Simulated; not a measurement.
Geometry relaxation, with input and output: AlH3ClF

The run: geometry relaxation of AlH3ClF. Method and program: RKS PBE-D4/6-31G*.

The input holds or restrains some coordinates. It belongs to a series of runs on one base structure; here: pulled along the bonds that form and break, towards end A. Figures and captions count atoms from 1; the log counts them from 0 in places.

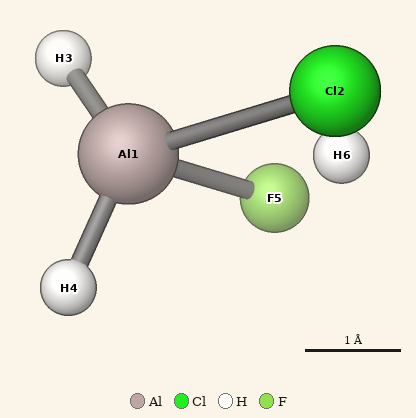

The starting structure (ball-and-stick view, seen at a tilt; atoms are numbered from 1 in the order of the input). Sticks mark near contacts. Bond lengths as drawn: Al–Cl 2.58 Å, Al–F 1.99 Å and Al–H 1.56 Å.

Input
```yaml
crystal:
  periodic: [false, false, false]
  atoms:
    - { symbol: Al, position_ang: [0.0, 0.0, 0.0] }
    - { symbol: Cl, position_ang: [0.0, 0.0, 2.58] }
    - { symbol: H, position_ang: [1.351, 0.0, -0.78] }
    - { symbol: H, position_ang: [-1.351, 0.0, -0.78] }
    - { symbol: F, position_ang: [0.0832, -1.8866, 0.6275] }
    - { symbol: H, position_ang: [0.0621, -1.4096, 1.7633] }
basis:
  gaussian: { orbitals: "6-31G*" }
hamiltonian:
  xc: pbe
  dispersion: d4
relax:
  f_tol: 0.15
  max_steps: 25
  restrain:
    - { distance: [0, 4], at: 2.89, k: 30.0 }
    - { distance: [5, 1], at: 2.57, k: 30.0 }
    - { distance: [0, 1], at: 2.23, k: 30.0 }
    - { distance: [5, 4], at: 0.92, k: 30.0 }
output:
  orbitals: {}
```

Command:
```bash
dft run input.yaml --threads 1 --pin off --max-ram 2048MiB --backend cpu --events-out ev --progress --plain --runs-dir out
```

The program's output
```
The last accepted step is kept in [file] (removed where the run ends without a failure and the disk answers)
Engine: dft, aarch64-unknown-linux-gnu
Functional definition: PBE
  parameter kappa = 0.804
  parameter beta = 0.06672455060314922
  exchange = pbe_x(kappa = kappa, mu = beta*pi^2/3)
  correlation = pbe_c(beta = beta)
699 factors; their error is unknown
mean field evaluation 1: about -21871.7277 eV, gradient 3.0e1 eV
mean field evaluation 2: about -21867.5868 eV, gradient 6.1e1 eV
mean field evaluation 4: about -21873.6030 eV, gradient 2.6e0 eV
mean field evaluation 8: about -21873.6254 eV, gradient 3.3e-2 eV
mean field evaluation 16: about -21873.6025 eV, gradient 2.5e-5 eV
mean field -21873.60249060 eV, -803.8400650693 hartree, gradient 2.5e-5 eV, S^2 0.000000; 0 other end points of the search recorded, 0 dependent functions left out
the calculation of the forces begins
reference -21873.60253331 eV, -803.8400666387 hartree; 21, 21 occupied and 38, 38 virtual orbitals, 699 factors
relax step   1: F+E_penalty+E_count = -21873.69256409 eV  Δ(F+E_penalty+E_count) = +0.000e0 eV  max|allowed force component| = 2.261e0 eV/Å  E_restraint = 28.69546664 eV  max|allowed force component, restraints' pulls added| = 2.822e1 eV/Å  Δτ_max = 0.0000 Å  (24 SCF iters, accepted)
  distance Al 0 - F 4 = 1.9900 Å
  distance H 5 - Cl 1 = 1.6303 Å
  distance Al 0 - Cl 1 = 2.5800 Å
  distance H 5 - F 4 = 1.2321 Å
these checks for a lower state are left out or cut short: starts, cluster_reference, orbital_swaps, neighbouring_geometries, increment
699 factors; their error is unknown
mean field -21873.54223363 eV, -803.8378506663 hartree, gradient 1.0e-5 eV, S^2 0.000000; 0 other end points of the search recorded, 0 dependent functions left out
[... from here on the field's lines of each further geometry are left out, up to the last ...]
relax step   2: F+E_penalty+E_count = -21873.63076307 eV  Δ(F+E_penalty+E_count) = +6.180e-2 eV  max|allowed force component| = 1.877e0 eV/Å  E_restraint = 13.19758489 eV  max|allowed force component, restraints' pulls added| = 1.921e1 eV/Å  Δτ_max = 0.1937 Å  (31 SCF iters, accepted)
relax step   3: F+E_penalty+E_count = -21873.49966157 eV  Δ(F+E_penalty+E_count) = +1.311e-1 eV  max|allowed force component| = 1.969e0 eV/Å  E_restraint = 3.70558894 eV  max|allowed force component, restraints' pulls added| = 1.029e1 eV/Å  Δτ_max = 0.1946 Å  (30 SCF iters, accepted)
relax step   4: F+E_penalty+E_count = -21873.53365820 eV  Δ(F+E_penalty+E_count) = -3.400e-2 eV  max|allowed force component| = 2.149e0 eV/Å  E_restraint = 0.17723452 eV  max|allowed force component, restraints' pulls added| = 3.295e0 eV/Å  Δτ_max = 0.1946 Å  (26 SCF iters, accepted)
relax step   5: F+E_penalty+E_count = -21873.85779806 eV  Δ(F+E_penalty+E_count) = -3.241e-1 eV  max|allowed force component| = 9.913e-1 eV/Å  E_restraint = 0.02616608 eV  max|allowed force component, restraints' pulls added| = 1.145e0 eV/Å  Δτ_max = 0.1987 Å  (27 SCF iters, accepted)
relax step   6: F+E_penalty+E_count = -21873.82741269 eV  Δ(F+E_penalty+E_count) = +3.039e-2 eV  max|allowed force component| = 9.100e-1 eV/Å  E_restraint = 0.02030024 eV  max|allowed force component, restraints' pulls added| = 6.487e-1 eV/Å  Δτ_max = 0.1644 Å  (31 SCF iters, rejected (line search))
relax step   7: F+E_penalty+E_count = -21873.88633095 eV  Δ(F+E_penalty+E_count) = -2.853e-2 eV  max|allowed force component| = 6.773e-1 eV/Å  E_restraint = 0.01831581 eV  max|allowed force component, restraints' pulls added| = 2.993e-1 eV/Å  Δτ_max = 0.0791 Å  (26 SCF iters, accepted)
relax step   8: F+E_penalty+E_count = -21873.88346099 eV  Δ(F+E_penalty+E_count) = +2.870e-3 eV  max|allowed force component| = 9.817e-1 eV/Å  E_restraint = 0.01459082 eV  max|allowed force component, restraints' pulls added| = 2.478e-1 eV/Å  Δτ_max = 0.0639 Å  (26 SCF iters, accepted)
relax step   9: F+E_penalty+E_count = -21873.89371754 eV  Δ(F+E_penalty+E_count) = -1.026e-2 eV  max|allowed force component| = 7.648e-1 eV/Å  E_restraint = 0.01924337 eV  max|allowed force component, restraints' pulls added| = 2.702e-1 eV/Å  Δτ_max = 0.0415 Å  (27 SCF iters, accepted)
the calculation of the forces begins
reference -21873.80895016 eV, -803.8476523183 hartree; 21, 21 occupied and 38, 38 virtual orbitals, 699 factors
relax step  10: F+E_penalty+E_count = -21873.89401814 eV  Δ(F+E_penalty+E_count) = -3.006e-4 eV  max|allowed force component| = 8.037e-1 eV/Å  E_restraint = 0.01707878 eV  max|allowed force component, restraints' pulls added| = 7.958e-3 eV/Å  Δτ_max = 0.0285 Å  (26 SCF iters, accepted)
  distance Al 0 - F 4 = 2.8728 Å
  distance H 5 - Cl 1 = 2.5687 Å
  distance Al 0 - Cl 1 = 2.2088 Å
  distance H 5 - F 4 = 0.9399 Å
699 factors; their error is unknown
mean field evaluation 96: about -21873.8089 eV, gradient 1.5e-4 eV
```

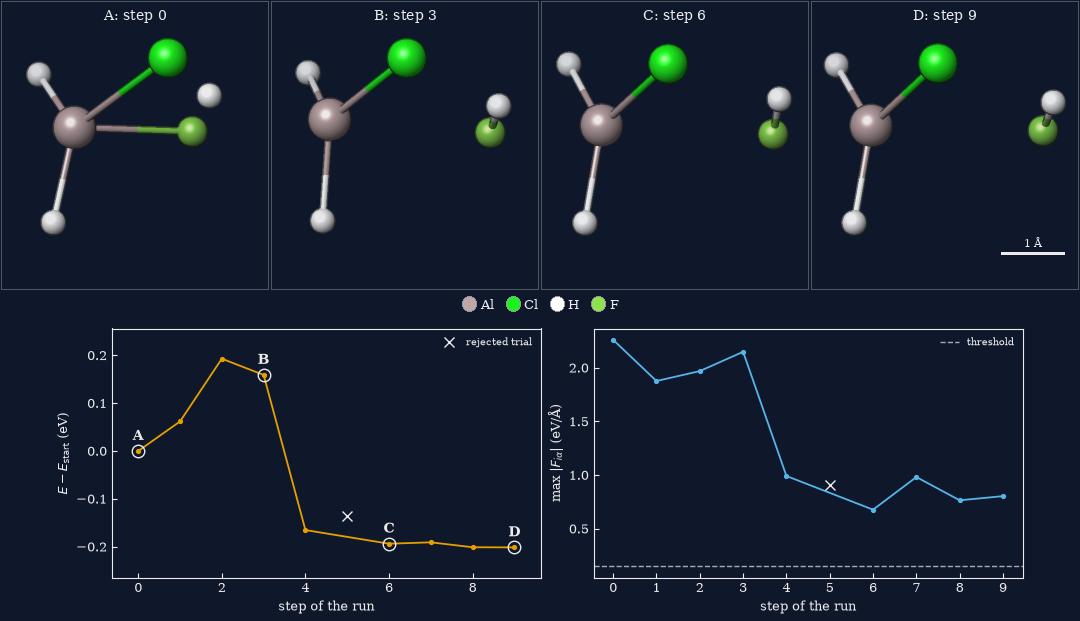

Frames of the restrained relaxation (ball-and-stick view, seen at a tilt) above the curves, on which the letters mark them (the first geometry is step 0 here and step 1 in the log).

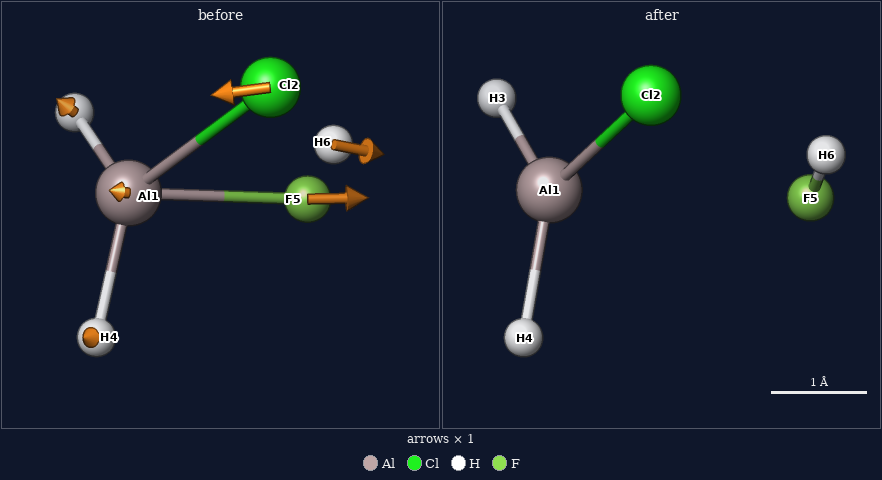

Before (left) and after (right) the restrained relaxation, at one scale (ball-and-stick view, seen at a tilt). The orange arrows give the displacements, at true length. F5 moves most after the best rigid fit: 0.66 Å. By element the largest moves are F 0.66 Å, H 0.65 Å, Cl 0.64 Å, Al 0.24 Å. Among the contacts that change: Al1–F5 1.990 → 2.873 Å, Al1–Cl2 2.580 → 2.209 Å, F5–H6 1.232 → 0.940 Å, Al1–H3 1.560 → 1.590 Å. New bonds form: F5–H6 (1.23 → 0.94 Å). Bonds break: Al1–F5 (1.99 → 2.87 Å). Among the angles that change: H3–Al1–H4 120.0° → 128.8°, Cl2–Al1–H3 120.0° → 115.4°. Over 9 geometry steps the energy falls by 0.201 eV. The largest force component goes from 2.3 to 0.8 eV/Å. The line search rejected the trial step at point 5 (counted from 0) and went back. (Atoms are counted from 1 in the order of the input.)

```
mean field -21873.80890870 eV, -803.8476507943 hartree, gradient 9.3e-6 eV, S^2 0.000000; 1 other end points of the search recorded, 0 dependent functions left out
the calculation of the forces begins
reference -21873.80895016 eV, -803.8476523183 hartree; 21, 21 occupied and 38, 38 virtual orbitals, 699 factors
Total energy: -21873.89405961 eV, -803.8507800326 hartree
Atom 0 at    -0.005554     0.251590    -0.016703 Å, force     0.016805    -0.432603     0.803656 eV/Å
Atom 1 at    -0.008006     0.439522     2.184132 Å, force     0.003714    -0.090076    -0.641646 eV/Å
Atom 2 at     1.426816     0.312481    -0.704026 Å, force    -0.000589     0.004371    -0.003108 eV/Å
Atom 3 at    -1.440586     0.262757    -0.701555 Å, force     0.002079    -0.003370    -0.001175 eV/Å
Atom 4 at     0.086583    -2.471293     0.894671 Å, force    -0.018380     0.239048    -0.712336 eV/Å
Atom 5 at     0.086047    -2.091256     1.754281 Å, force    -0.003628     0.282630     0.554608 eV/Å
Dipole moment:     0.003613    -0.022288    -0.109678 e Å
```

Trajectory as extended XYZ (Å, eV, eV/Å), 10 frames, from step=1 to step=10
```
6
Properties=species:S:1:pos:R:3:forces:R:3 step=1 energy=-21873.69256
Al    0.0000    0.0000    0.0000    0.1312  -2.2607   0.9763
Cl    0.0000    0.0000    2.5800    0.0060  -0.0554  -1.1953
H     1.3510    0.0000   -0.7800    0.6106   0.6167   0.0865
H    -1.3510    0.0000   -0.7800   -0.6256   0.5193   0.1337
F     0.0832   -1.8866    0.6275   -0.1304   1.3975   1.1259
H     0.0621   -1.4096    1.7633    0.0082  -0.2173  -1.1272
6
Properties=species:S:1:pos:R:3:forces:R:3 step=2 energy=-21873.63076
Al   -0.0043    0.1298    0.0515    0.1551  -1.8767   1.0729
Cl   -0.0070    0.1597    2.5560    0.0054  -0.0074  -1.8192
H     1.3534    0.0100   -0.7751    0.2289   0.5154   0.3329
H    -1.3549    0.0088   -0.7751   -0.3070   0.4424   0.3216
F     0.0888   -2.0317    0.6943   -0.1194   1.7743   1.6207
H     0.0693   -1.5728    1.6592    0.0370  -0.8481  -1.5290
6
Properties=species:S:1:pos:R:3:forces:R:3 step=3 energy=-21873.49966
Al   -0.0091    0.2812    0.1051    0.1600  -1.7209   0.6652
Cl   -0.0134    0.3117    2.5031    0.0020   0.1178  -1.9196
H     1.3513    0.0168   -0.7662   -0.1240   0.5885   0.5907
H    -1.3548    0.0147   -0.7672    0.0071   0.5259   0.5442
F     0.0942   -2.1705    0.7566   -0.0216  -0.1747  -1.8497
H     0.0770   -1.7501    1.5793   -0.0233   0.6633   1.9692
6
Properties=species:S:1:pos:R:3:forces:R:3 step=4 energy=-21873.53366
Al   -0.0107    0.3855    0.1321    0.0998  -1.6045   0.0688
Cl   -0.0193    0.4657    2.3843    0.0083   0.0626  -1.2558
H     1.3449    0.0575   -0.7277   -0.1307   0.5912   0.5514
H    -1.3538    0.0522   -0.7309    0.0534   0.5466   0.5182
F     0.0995   -2.3348    0.7699   -0.0043  -0.4490  -2.0316
H     0.0847   -1.9224    1.5832   -0.0265   0.8531   2.1490
6
Properties=species:S:1:pos:R:3:forces:R:3 step=5 energy=-21873.85780
Al   -0.0086    0.3160    0.0083   -0.0193  -0.8058   0.7047
Cl   -0.0163    0.4739    2.2076    0.0078  -0.0089  -0.6499
H     1.4236    0.2277   -0.6801   -0.0047   0.1762   0.0093
H    -1.4407    0.2048   -0.6850    0.0418   0.1632   0.0295
F     0.0915   -2.4425    0.8512   -0.0265   0.0862  -0.9913
H     0.0958   -2.0761    1.7087    0.0009   0.3891   0.8978
6
Properties=species:S:1:pos:R:3:forces:R:3 step=6 energy=-21873.82741 accepted=F
Al    0.0167    0.1639   -0.0159   -0.3201   0.0891   0.8086
Cl   -0.0720    0.4756    2.1670    0.1717  -0.3182  -0.6079
H     1.4373    0.3421   -0.6913    0.1245  -0.1894  -0.0220
H    -1.4274    0.3020   -0.6607    0.0024  -0.1725  -0.1215
F    -0.0140   -2.5430    0.9275   -0.0802   0.2285  -0.9100
H     0.2046   -2.0367    1.6842    0.1017   0.3624   0.8529
6
Properties=species:S:1:pos:R:3:forces:R:3 step=7 energy=-21873.88633
Al   -0.0104    0.2549    0.0022   -0.0111  -0.4649   0.6773
Cl   -0.0268    0.4616    2.2013    0.0314  -0.1295  -0.6764
H     1.4329    0.2771   -0.6801   -0.0702   0.0238   0.0482
H    -1.4409    0.2449   -0.7027    0.0578   0.0342   0.0378
F     0.0304   -2.4833    0.8805   -0.0176   0.3752  -0.5051
H     0.1602   -2.0513    1.7095    0.0097   0.1611   0.4182
6
Properties=species:S:1:pos:R:3:forces:R:3 step=8 energy=-21873.88346
Al   -0.0093    0.2524   -0.0331    0.0295  -0.4610   0.9817
Cl   -0.0079    0.4571    2.1668   -0.0043  -0.1005  -0.6107
H     1.4480    0.2912   -0.6583   -0.0097   0.0216  -0.1247
H    -1.4618    0.2443   -0.6703    0.0053   0.0173  -0.1092
F     0.0750   -2.4712    0.8798   -0.0315   0.1676  -0.8541
H     0.1013   -2.0700    1.7260    0.0108   0.3551   0.7170
6
Properties=species:S:1:pos:R:3:forces:R:3 step=9 energy=-21873.89372
Al   -0.0107    0.2583   -0.0110    0.0860  -0.4860   0.7648
Cl   -0.0057    0.4481    2.1906   -0.0145  -0.0946  -0.6569
H     1.4293    0.2868   -0.6951   -0.0649   0.0366   0.0119
H    -1.4481    0.2565   -0.6957    0.0263   0.0176   0.0132
F     0.1123   -2.4690    0.8825   -0.0279   0.3286  -0.5313
H     0.0681   -2.0768    1.7394   -0.0049   0.1977   0.3984
6
Properties=species:S:1:pos:R:3:forces:R:3 step=10 energy=-21873.89402
Al   -0.0056    0.2516   -0.0167    0.0168  -0.4326   0.8037
Cl   -0.0080    0.4395    2.1841    0.0037  -0.0901  -0.6416
H     1.4268    0.3125   -0.7040   -0.0006   0.0044  -0.0031
H    -1.4406    0.2628   -0.7016    0.0021  -0.0034  -0.0012
F     0.0866   -2.4713    0.8947   -0.0184   0.2390  -0.7123
H     0.0860   -2.0913    1.7543   -0.0036   0.2826   0.5546
```

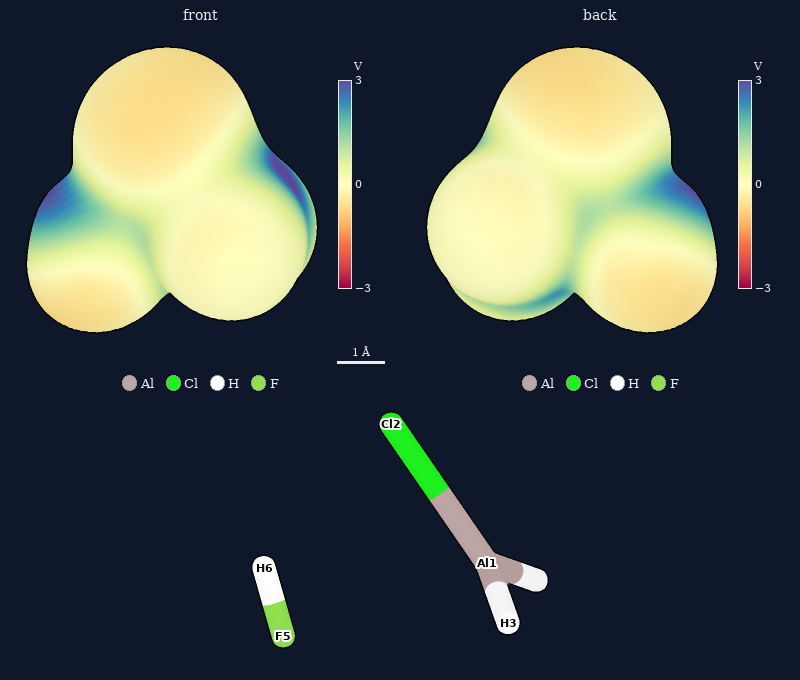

The molecular electrostatic potential painted on the density surface at 0.002 e/bohr³, seen face on and from behind; the colour scale runs from red (negative) to blue (positive). The bare structure is drawn below in the same view.

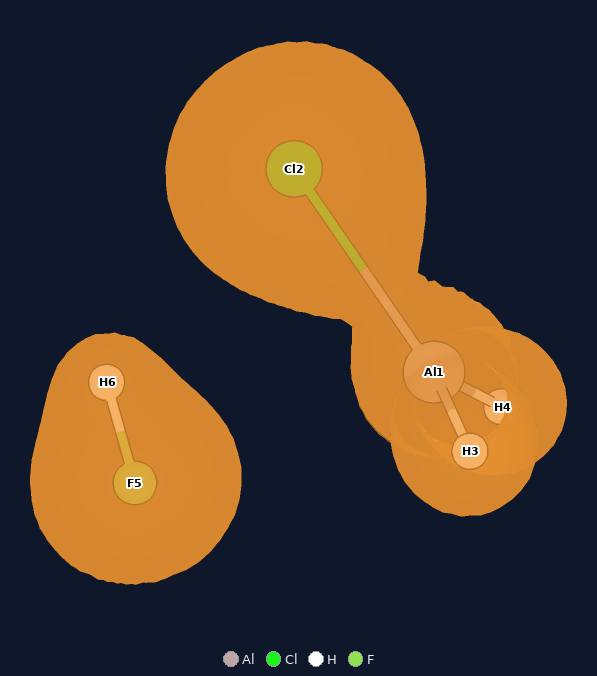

Isosurface of the total electron density at 0.3 e/Å³ (orange), seen face on. At this value the surface falls into two separate pieces. It is pinched off along the Al···F (2.87 Å) contacts. On the grid the lowest density along these lines, outside the cores, is 0.06 e/Å³ (Al···F, 2.87 Å), 0.4 e/Å³ (Al–Cl, 2.21 Å), 2.2 e/Å³ (F–H, 0.94 Å) and 0.54 e/Å³ (Al–H, 1.59 Å).

Results in brief

```tsv
quantity	value
outcome	converged under the restraints of the input
total energy	−21873.8941 eV
mean-field energy	−21873.8090 eV
largest force (length of the vector) at the end, held atoms and coordinates included	0.913 eV/Å
hardware	1 thread of Arm Neoverse V1, 24 GiB of memory available, shared host
wall time	18 s
peak memory	0.12 GiB
```
